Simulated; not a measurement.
# From contact to tunnelling in a linear Ir chain, part 2 of 4

How fast does the current decay across a gap in a linear Ir chain?

DFT LDA, plane waves, PAW; relaxation of a chain's period (the session's first sound run).

So far. Step 2 (The relaxed wire): The cell's length comes to 2.244 Å with an absolute moment of 0.58 μB a cell. That is -14 % against the start, more than a small adjustment.

### 3. The perfect wire

This step: DFT LDA, plane waves, PAW; channels and complex bands of a perfect chain.

At the relaxed period the Bloch states of the perfect chain are found at each energy: those that move forward count the open channels, and those that decay describe how a disturbance dies away inside the wire itself. An energy step of 0.035 eV is under the 0.039 eV that the program asks for its thermal average at 300 K.

File input.yaml:

```yaml
crystal:
  lattice:
    - [7.5, 0.0, 0.0]
    - [0.0, 7.5, 0.0]
    - [0.0, 0.0, 2.2435008315]
  atoms:
    - { symbol: Ir, position: [0.5, 0.5, 0.0], spin: 0.4 }
magnetization:
  spin_polarized: true
kpoints:
  mp_grid: { grid: [1, 1, 36] }
scf:
  occupations: { method: fermi_dirac, width: 0.05 }
hamiltonian:
  xc: lda
output:
  transmission:
    e_range: [-2, 2]
    de: 0.035
    kmesh: [1, 1]
    reduced_basis: true
    leads: [[0, 0]]
```

Started as:

```console
$ dft run input.yaml --threads 4 --pin off --max-ram 8192MiB --backend cpu --events-out ev --progress --plain --runs-dir out
```

Numbers of over 12 decimals in the logs are rounded to 6 here.

The log of the run:

```text
[...]
Crystal: 1 atoms, lattice volume = 126.197 Å³
Basis set: ecut = 420 eV, 2463 PW (Γ)
Bands: 13, of which v1, the nominal top of the filled ones, is band 9 counted from 1 (8 counted from 0)
Symmetry: 16 space group operations
[...]
k-points: 19 of 36
[...]
Starting moments: Σ|m| = 0.4 μB on 1 of 1 site
[...]
SCF iter  12: F=-11658.794413 eV  HF=-11658.794413 eV  |F-HF|=1.82e-12  |Δ(HF+E_count)|=  2.62e-10  Δρ=1.40e-7 (↑6.97e-8 ↓1.40e-7)  dr2=1.25e-11  dr2_m=7.51e-12  M=0.610 μB ∫|m|=0.611 μB  ethr=1.00e-12  ⟨swp⟩=1.7  Hψ=1437  notcnv=0
SCF 1 converged in 12 iterations: F = -11658.794413 eV  dr2 = 1.25e-11
[...]
transmission: 6 of 36 steps passed
transmission: 9 of 36 steps passed
[...]
transmission: 36 of 36 steps passed
SCF converged after 12 iterations
Magnetization: 0.6095 μB (8.8048 up, 8.1952 down)
Absolute magnetization: 0.6113 μB (∫|ρ↑−ρ↓|, with the PAW one-centre terms)
[...]
Per-site moments (μB) at R_I (Å): [(0.436429, 0.925444)]
Free energy (F): -11658.794413 eV
[...]
Internal energy: -11658.777643 eV  (E = F + TS)
E sigma→0 (E₀):  -11658.786028 eV
Entropy (-TS):   -0.016770 eV (-16.770 meV/atom)
Fermi energy:    -2.552636 eV
[...]
--- Band table (eV; the first three rows and the last of 38) ---
  k-point 0 ↑: bands = [... 5 lower, -4.9375, -4.4039, -4.3987, -0.3613, -0.3613, 0.4282, 0.4282, 2.9051]
  k-point 1 ↑: bands = [... 5 lower, -4.9192, -4.3930, -4.3878, -0.5944, -0.5944, 0.6214, 0.6214, 2.9275]
  k-point 2 ↑: bands = [... 5 lower, -4.8643, -4.3604, -4.3553, -1.0502, -1.0502, 0.9633, 0.9633, 2.9946]
  k-point 18 ↓: bands = [... 5 lower, -7.1517, -2.2771, -2.2758, -1.3471, 3.2158, 8.1235, 8.1235, 8.5868]
--- Transmission ---
  basis      : 497 plane waves across, 3 finite elements along
  points     : 1, standing for a mesh of 1 x 1
  filling    : by the input's occupations and mesh, since the crystals that have channels conduct as metals do. If one of these is a semiconductor, that mesh has misplaced its level
  energies   : 115 from -2.000000 to 1.990000 eV about the Fermi level, 0.035000 eV apart; the leads are filled to 0.000000 eV, and channels, transmission and decay are at -0.005000 eV
  crystal 0  : Ir1, at the sites [0, 0], period 2.2435 Å: whole cells are its period
    offset         : up to 0.0000 Å between an atom of the period and one for which it stands
    filled         : 1.7 meV over the level at which it is neutral
    channels       : 4.000000e0 up, 6.000000e0 down
    conductance    : 6.8888e14 S/m² at 300 K; may be off by some 0.0 % by where its bands' edges are placed, 0.0 % from the distance to neutral
```

Elapsed: 12 s, on 4 threads of Arm Neoverse V2, shared host; peak memory 0.4 GiB.

Numbers from this step:

```
energy at zero smearing                                   : -11658.7860 eV
total moment                                              : 0.6095 μB
absolute moment                                           : 0.6113 μB
channels at the energy nearest the Fermi level, spin up   : 4
channels at the energy nearest the Fermi level, spin down : 6
conductance of the lead as this run defines it            : 5.001 G₀
band gap                                                  : 0 eV
```

Open channels of the lead against energy, zero at the Fermi level:

```csv
energy (eV),spin up,spin down
-2.000,4,4
-1.790,6,4
-1.615,6,4
-1.405,6,6
-1.195,6,6
-0.985,6,6
-0.810,6,6
-0.600,6,6
-0.390,6,6
-0.215,6,6
-0.005,4,6
0.205,4,6
0.415,4,4
0.590,4,4
0.800,4,4
1.010,3,4
1.185,3,4
1.395,3,3
1.605,3,3
1.815,3,3
```

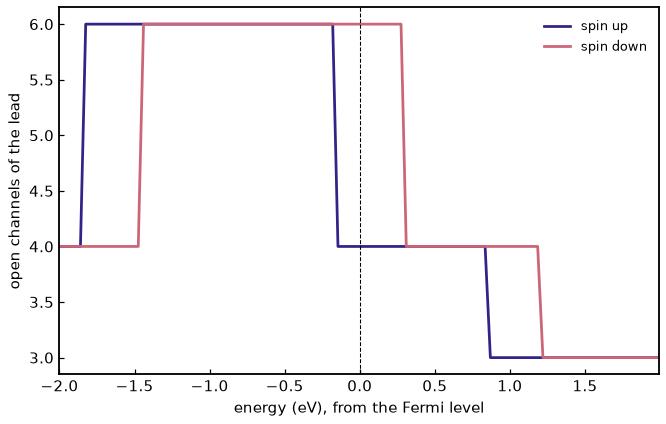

Open channels of the lead, plotted against energy.

Spin up; the slowest values at each energy, most degenerate partners merged, listed up to 1.5 1/Å. Im kz of the slowest decaying states against energy, zero at the Fermi level:

```csv
energy (eV),decay 1 (Å⁻¹),decay 2 (Å⁻¹),decay 3 (Å⁻¹),decay 4 (Å⁻¹)
-2.000,0.284,0.289,1.35,1.41
-1.510,1.30,1.37,-,-
-0.985,1.25,1.31,1.46,-
-0.495,1.20,1.26,1.41,-
-0.005,0.255,0.255,1.14,1.21
0.485,0.474,0.474,1.09,1.16
1.010,0.144,0.600,0.600,1.02
1.500,0.287,0.681,0.681,0.963
```

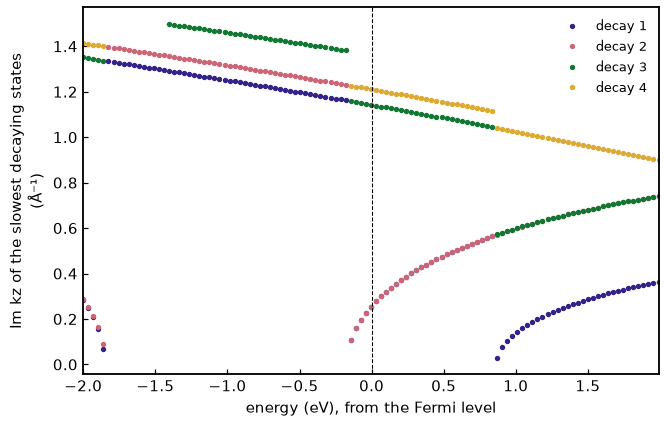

Im kz of the slowest decaying states, plotted against energy.

Spin down; the slowest values at each energy, most degenerate partners merged, listed up to 1.5 1/Å. Im kz of the slowest decaying states against energy, zero at the Fermi level:

```csv
energy (eV),decay 1 (Å⁻¹),decay 2 (Å⁻¹),decay 3 (Å⁻¹),decay 4 (Å⁻¹)
-2.0000,0.527,0.531,1.36,1.42
-1.7550,0.397,0.402,1.33,1.39
-1.5100,0.177,0.187,1.31,1.37
-1.2650,1.28,1.34,1.49,-
-0.9850,1.25,1.32,1.46,-
-0.7400,1.23,1.29,1.44,-
-0.4950,1.20,1.27,1.42,-
-0.2500,1.18,1.24,1.39,-
-0.0050,1.15,1.21,1.37,-
0.2400,1.12,1.19,1.34,-
0.4850,0.276,0.277,1.09,1.16
0.7650,0.409,0.409,1.06,1.13
1.0100,0.487,0.487,1.03,1.10
1.2550,0.0830,0.548,0.548,1.000
1.5000,0.198,0.598,0.598,0.969
1.7450,0.262,0.640,0.640,0.937
```

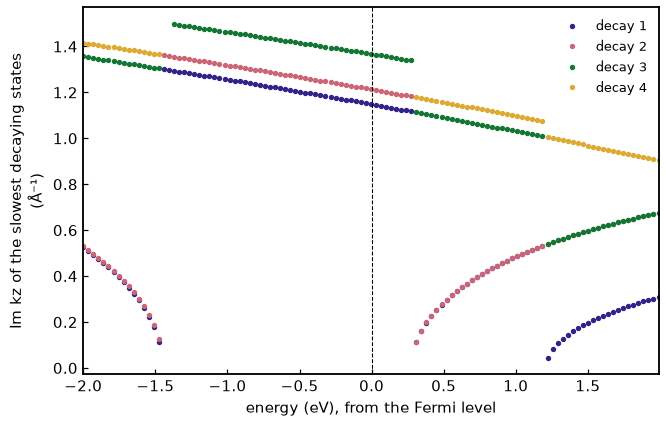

Im kz of the slowest decaying states against energy.

By hand: the program gives 6.8888 × 10^14 S/m² over the cell's cross-section of 56.25 Å² = 5.625 × 10^-19 m², so one cell conducts 3.875 × 10^-4 S. Divided by G0 = 2e²/h = 7.748 × 10^-5 S this is 5.00 G0, a resistance of 2.58 kΩ.

At the computed energy nearest the Fermi level there are 4 spin-up and 6 spin-down channels, and the thermal average gives 5.00 G₀.

### 4. Transmission between the leads, stretch of the bond -0.2 Å, k-mesh 1×1×5

This step: DFT LDA, plane waves, PAW; transmission of a junction in a chain.

System of this step: linear Ir chain. The cell holds 12 atoms: 12 Ir. Its edges and angles: a = 7.500 Å, b = 7.500 Å, c = 26.722 Å, α = 90.0°, β = 90.0°, γ = 90.0°. Vacuum lies along a and b. The structure's axis is c.

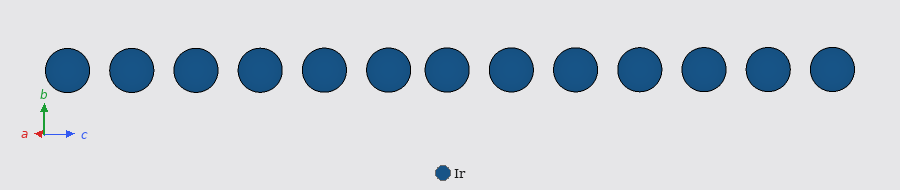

The cell of this step (iridium blue). Some periodic images of atoms are drawn too.

The cell is now read as a scatterer between two semi-infinite leads, named by two sites one period apart. The scattering states in its self-consistent potential are matched to the leads' states at each energy. One point across is taken, as for a wire in vacuum.

File input.yaml:

```yaml
crystal:
  lattice:
    - [7.5, 0.0, 0.0]
    - [0.0, 7.5, 0.0]
    - [0.0, 0.0, 26.7220099782]
  atoms:
    - { symbol: Ir, position: [0.5, 0.5, 0.0], spin: 0.4 }
    - { symbol: Ir, position: [0.5, 0.5, 0.083957039], spin: 0.4 }
    - { symbol: Ir, position: [0.5, 0.5, 0.167914078], spin: 0.4 }
    - { symbol: Ir, position: [0.5, 0.5, 0.251871117], spin: 0.4 }
    - { symbol: Ir, position: [0.5, 0.5, 0.335828156], spin: 0.4 }
    - { symbol: Ir, position: [0.5, 0.5, 0.419785195], spin: 0.4 }
    - { symbol: Ir, position: [0.5, 0.5, 0.496257767], spin: 0.4 }
    - { symbol: Ir, position: [0.5, 0.5, 0.580214805], spin: 0.4 }
    - { symbol: Ir, position: [0.5, 0.5, 0.664171844], spin: 0.4 }
    - { symbol: Ir, position: [0.5, 0.5, 0.748128883], spin: 0.4 }
    - { symbol: Ir, position: [0.5, 0.5, 0.832085922], spin: 0.4 }
    - { symbol: Ir, position: [0.5, 0.5, 0.916042961], spin: 0.4 }
magnetization:
  spin_polarized: true
kpoints:
  mp_grid: { grid: [1, 1, 5] }
scf:
  occupations: { method: fermi_dirac, width: 0.05 }
hamiltonian:
  xc: lda
output:
  transmission:
    e_range: [-2, 2]
    de: 0.035
    kmesh: [1, 1]
    reduced_basis: true
    leads: [[11, 0]]
  dos: { projected: true, e_range: [-4, 3] }
  write_potential: true
  write_density: true
  volumetric_format: npy
```

The log of the run:

```text
[...]
Crystal: 12 atoms, lattice volume = 1503.113 Å³
Basis set: ecut = 420 eV, 29393 PW (Γ)
Bands: 126, of which v1, the nominal top of the filled ones, is band 102 counted from 1 (101 counted from 0)
Symmetry: 16 space group operations
[...]
k-points: 3 of 5
[...]
Starting moments: Σ|m| = 4.8 μB on 12 of 12 sites
[...]
SCF iter  14: F=-139904.995940 eV  HF=-139904.995940 eV  |F-HF|=5.82e-9  |Δ(HF+E_count)|=  2.62e-10  Δρ=4.67e-7 (↑1.29e-7 ↓4.67e-7)  dr2=6.71e-9  dr2_m=9.35e-10  M=6.693 μB ∫|m|=6.723 μB  ethr=1.05e-11  ⟨swp⟩=2.0  Hψ=1227  notcnv=0
SCF 1 converged in 14 iterations: F = -139904.995940 eV  dr2 = 6.71e-9
[...]
transmission: 68 of 408 steps passed
transmission: 102 of 408 steps passed
[...]
transmission: 408 of 408 steps passed
SCF converged after 14 iterations
Magnetization: 6.6934 μB (105.3467 up, 98.6533 down)
Absolute magnetization: 6.7228 μB (∫|ρ↑−ρ↓|, with the PAW one-centre terms)
[...]
Per-site moments (μB) at R_I (Å): [(0.442753, 0.925444), (0.371739, 0.925444), (0.378931, 0.925444), (0.455613, 0.925444), (0.440300, 0.925444), (0.276396, 0.842944), (0.276396, 0.842944), (0.440300, 0.925444), (0.455613, 0.925444), (0.378931, 0.925444), (0.371739, 0.925444), (0.442753, 0.925444)]
Free energy (F): -139904.995940 eV
[...]
Internal energy: -139904.798085 eV  (E = F + TS)
E sigma→0 (E₀):  -139904.897013 eV
Entropy (-TS):   -0.197855 eV (-16.488 meV/atom)
Fermi energy:    -2.506228 eV
[...]
--- Band table (eV; the first three rows and the last of 6) ---
  k-point 0 ↑: bands = [... 98 lower, -2.9099, -2.8151, -2.8050, -2.8041, -2.7855, -2.7846, -2.6575, -2.6569, ... 20 higher]
  k-point 1 ↑: bands = [... 98 lower, -2.8821, -2.8521, -2.8510, -2.7471, -2.7463, -2.6629, -2.6623, -2.6455, ... 20 higher]
  k-point 2 ↑: bands = [... 98 lower, -2.8295, -2.7113, -2.7106, -2.6779, -2.6773, -2.5390, -2.5390, -2.4623, ... 20 higher]
  k-point 2 ↓: bands = [... 98 lower, -2.4960, -2.3207, -2.3207, -2.2837, -2.2823, -2.2549, -2.2536, -2.2425, ... 20 higher]
--- Transmission ---
  basis      : 497 plane waves across, 34 finite elements along
  points     : 1, standing for a mesh of 1 x 1
[...]
crystal 0  : Ir1, at the sites [11, 0], period 2.2435 Å, over 26.92 Å; its Hamiltonian steps by up to 29.0 meV: too much for a lead, lay more layers or, if its atoms are ordered, name the step of that order
[...]
filled         : 3.2 meV under the level at which it is neutral
    channels       : 4.000000e0 up, 6.000000e0 down
[...]
junction   : crystal 0 to crystal 0, -0.42 to 24.05 Å
    transmission   : 3.771199e0 up, 5.825820e0 down
    error estimate : 6.489119e-4 up, 2.237937e-3 down from the reduction of the transverse basis, at the most 7.172769e-3 at 0.275000 eV
    conductance    : 6.6130e14 S/m² at 300 K (6.6128e14 on every other energy)
    error estimate : 0.0 % from the energy spacing and 0.0 % from band edges of the leads and from resonances (wavevectors taken as independent; lower de), 0.0 % from the reduction of the transverse basis, 0.2 % from the steps of its leads' Hamiltonians or their offsets (lay more layers), 0.0 % from the distance to neutral
    resistance     : 5.3242e-5 Ω µm² beyond half of each lead's own
```

Run time: 80 s. Hardware: 4 threads; peak memory 3.4 GiB; 5 min of CPU time.

This step gave:

```yaml
energy_at_zero_smearing: -139904.8970 eV
total_moment: 6.693 μB
absolute_moment: 6.723 μB
transmission_at_the_energy_nearest_the_fermi_level_spin_up: 3.771
transmission_at_the_energy_nearest_the_fermi_level_spin_down: 5.826
step_of_the_lead_s_hamiltonian: 29 meV
conductance_of_the_junction: 4.801 G₀
```

The transmission by energy, zero at the Fermi level:

```csv
energy (eV),spin up,spin down
-2.0000,3.45,3.15
-1.7550,4.15,3.40
-1.5100,4.60,3.57
-1.2650,5.31,4.32
-0.9850,5.55,5.23
-0.7400,5.77,5.57
-0.6350,5.79,5.66
-0.4950,5.65,5.74
-0.2500,5.80,5.83
-0.2150,5.81,5.83
-0.0050,3.77,5.83
0.2400,3.71,5.88
0.4850,3.67,3.88
0.7650,3.54,3.82
1.0100,2.84,3.67
1.2550,2.83,2.84
1.5000,2.81,2.84
1.7450,2.75,2.81
```

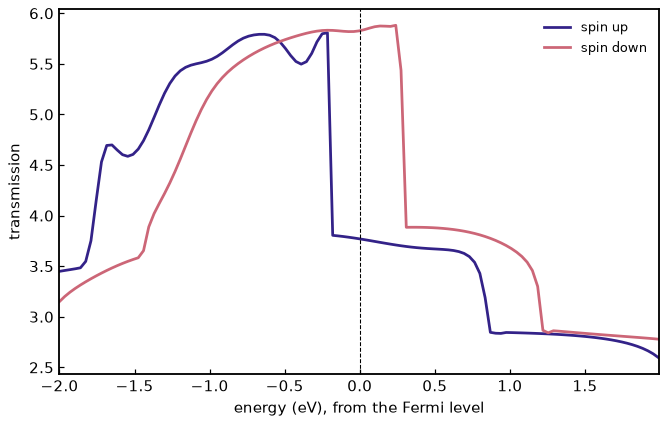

Transmission, plotted against energy.

Table of open channels of the lead by energy, zero at the Fermi level:

```csv
energy (eV),spin up,spin down
-2.0000,4,4
-1.7550,6,4
-1.5100,6,4
-1.2650,6,6
-0.9850,6,6
-0.7400,6,6
-0.4950,6,6
-0.2500,6,6
-0.0050,4,6
0.2400,4,6
0.4850,4,4
0.7650,4,4
1.0100,3,4
1.2550,3,3
1.5000,3,3
1.7450,3,3
```

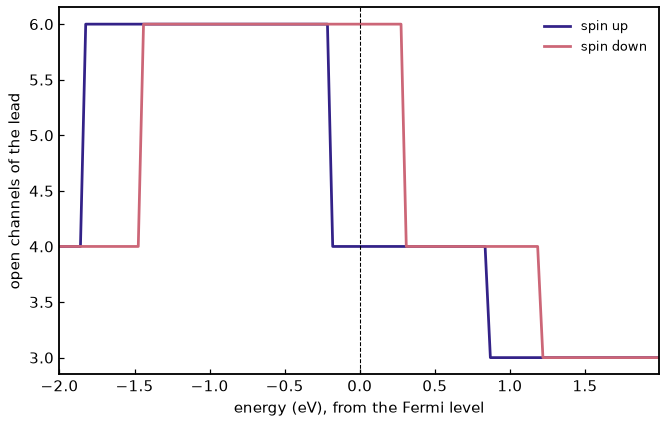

Open channels of the lead against energy.

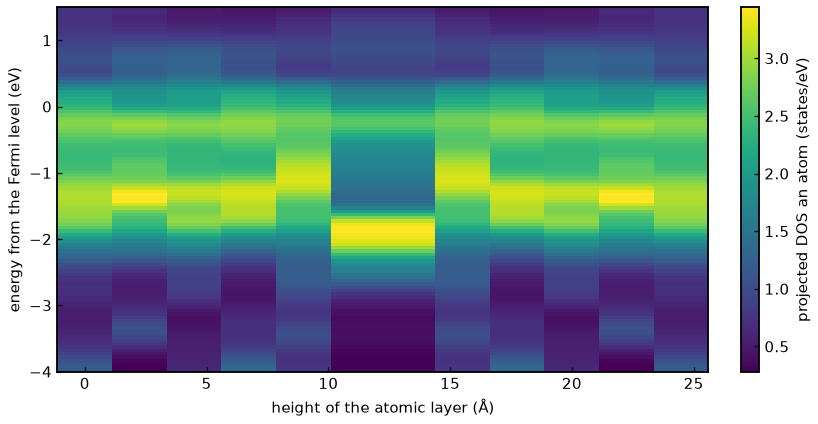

Projected DOS an atom over height of the atomic layer and energy from the Fermi level. Layers: Ir Ir Ir Ir Ir Ir Ir Ir Ir Ir Ir Ir (hydrogen named only where alone); broadened by a Gaussian of 0.15 eV, since few k-points sample the long cell.

Site moment by atom:

```csv
atom,site moment (μB)
Ir1,0.443
Ir2,0.372
Ir3,0.379
Ir4,0.456
Ir5,0.440
Ir6,0.276
Ir7,0.276
Ir8,0.440
Ir9,0.456
Ir10,0.379
Ir11,0.372
Ir12,0.443
```

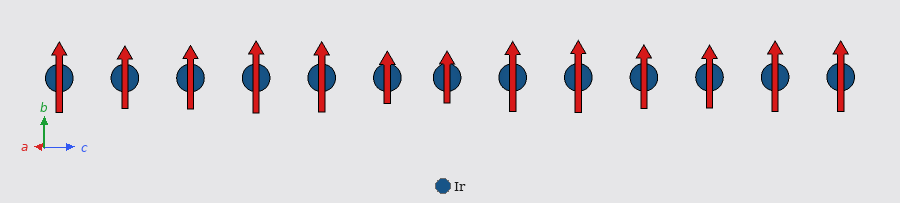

Site moment as arrows, the longest 0.456 μB. Up and down stand for the sign. Arrows give size and sign along the axis of quantisation, drawn up and down the page. Some periodic images of atoms are drawn too.

By hand: the program gives 6.6130 × 10^14 S/m² over the cell's cross-section of 56.25 Å² = 5.625 × 10^-19 m², so one cell conducts 3.720 × 10^-4 S. Divided by G0 = 2e²/h = 7.748 × 10^-5 S this is 4.80 G0, a resistance of 2.69 kΩ.

The conductance is 4.80 G₀, with 4 spin-up and 6 spin-down channels open in the lead. The lead's Hamiltonian steps by 29.0 meV, which the program calls too much for a lead.

(Continued in part 3 of 4.)

[Logs are printed without paths, hosts, clocks, repeated set-up lines and the standing remarks that a program may print on its own settings, such as how far it seeks lower states.]

[Hosts, paths, dates, database ids (printed as entryN), source tags and the programs' standing remarks are cut or masked in the printed files.]
